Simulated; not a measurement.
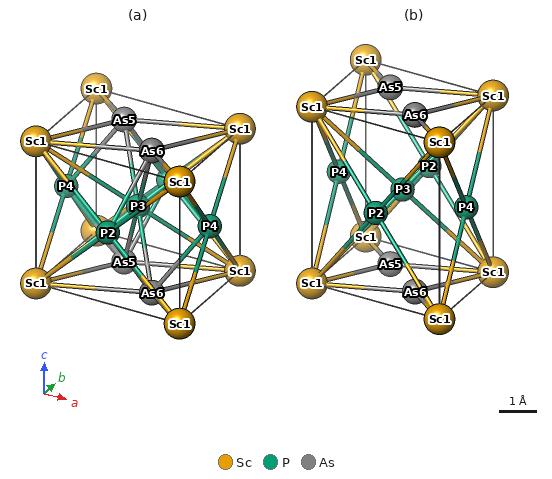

The structure of crystalline ScAs$_{2}$P$_{3}$ (built on the ZrCo3B2 type) (coarse preliminary run) before (left) and after (right) a relaxation, at one scale.

Style: ball-and-stick. Shown: the cell of the calculation, slightly off an axis.

Case: ZrCo3B2 type (P6/mmm, No. 191).

These are results of an electronic-structure code, DFT PBE, scalar-relativistic, plane waves, PAW, not measurements. Settings: plane-wave cutoff 420 eV; k-point mesh 6 × 6 × 4; occupations gaussian; smearing width 0.1 eV; no spin polarisation; cell and atoms relaxed; force threshold 0.04 eV/Å; at most 70 steps.

What changed between the two?

After 8 accepted moves (10 points after the start) the energy has fallen by 180 meV per atom. All forces vanish by symmetry, so only the cell relaxes. The pressure goes from 0.60 to 0.14 GPa. At 2 points the geometry stayed and the basis and grid were re-selected for the new cell (energy shift of 8.9 meV per atom at most each time). No atom moves by more than 0.005 Å relative to the cell. The drawn cell changes as follows: a = b 5.696 → 5.058 Å (−11.2 %), c 4.004 → 4.981 Å (+24.4 %); the volume changes by −1.9 %. Among the contacts that change: Sc1–As5 3.288 → 2.920 Å, As5–As6 3.288 → 2.920 Å, P2–P3 2.848 → 2.529 Å, P2–As5 2.591 → 2.887 Å. The space group stays P6/mmm (No. 191).

Limits of the set-up: the k-point mesh is coarse for a cell with partly filled bands.

The PBE cell relaxation behind this (6 atoms in its input) needed 66 s of wall time on one thread of Arm Neoverse V1, with a peak memory of 0.41 GiB. Command: `dft run input.yaml --threads 1 --pin off --max-ram 2560MiB --backend cpu --events-out ev --progress --plain --runs-dir out`. The host was shared, so the time is rough. The program was a development build.
